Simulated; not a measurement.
Consider EuCo$_{2}$H$_{2}$.

```
CELL_PARAMETERS angstrom
2.07506 3.59411 0.00000
-4.15012 0.00000 0.00000
0.00000 0.00000 4.48966
ATOMIC_POSITIONS crystal
H 0.66670 0.33340 0.12320
H 0.33330 0.66660 0.87680
Eu 0.00000 0.00000 0.00000
Co 0.66670 0.33340 0.46800
Co 0.33330 0.66660 0.53200
```

Space group P-3m1 (the run itself found C2/m); built by placing these elements on a known structure type; not relaxed (largest force 0.5 eV/Å); computed pressure about −5 GPa in this cell; no Hubbard U on the f states and no spin–orbit coupling; spin-polarised.

Theory: DFT, PAW plane waves, r2SCAN.

> What can the converged valence pseudo-density, electron localisation function and spin density tell about the bonding?

Co–H (1.55 Å): ρ at the midpoint is about 1.3 e/Å³; the ELF climbs to about 1 towards the hydrogen.
Eu–H (2.46 Å): the density is about 0.26 e/Å³ at the midpoint; the ELF climbs to about 1 towards the hydrogen.
The largest spin moments sit on Eu: −6.5 μB; Co: +1.6 μB (×2) in one cell of 5 atoms: ferrimagnetic (opposed moments on unlike sites) in this solution. The cell of the calculation (5 atoms) carries 3.3 μB of net spin moment.
Bader's partition of the density gives H −0.48, Eu +1.47 and Co −0.25 e.

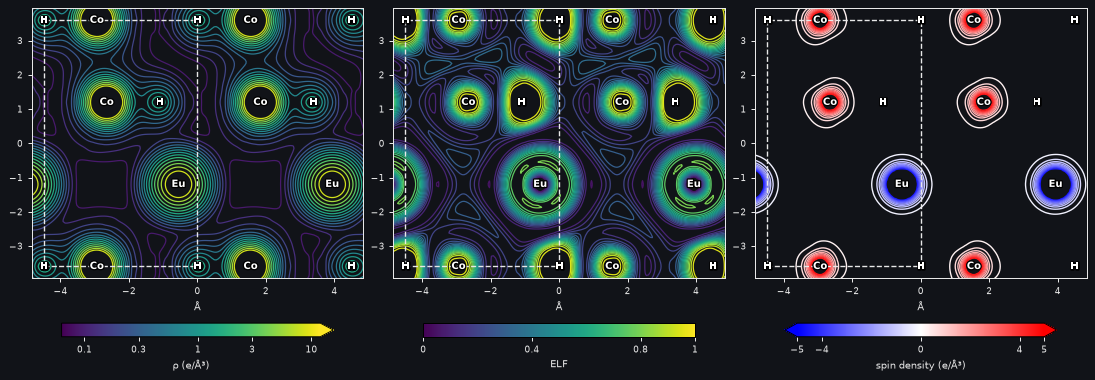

Computed valence pseudo-density, electron localisation function and spin density on the (110) plane of the conventional cell, in this order. 

Core electrons are frozen (PAW), and the valence fields are smoothed inside the atomic spheres.

Time and hardware: the run behind this (5 atoms in its input) took 2.7 min of wall time on one thread of Arm Neoverse V1, with a peak memory of 0.81 GiB. Launch command: `dft run input.yaml --threads 1 --pin off --max-ram 2560MiB --backend cpu --events-out ev --progress --plain --runs-dir out`. The host was shared, and the program was a development build.
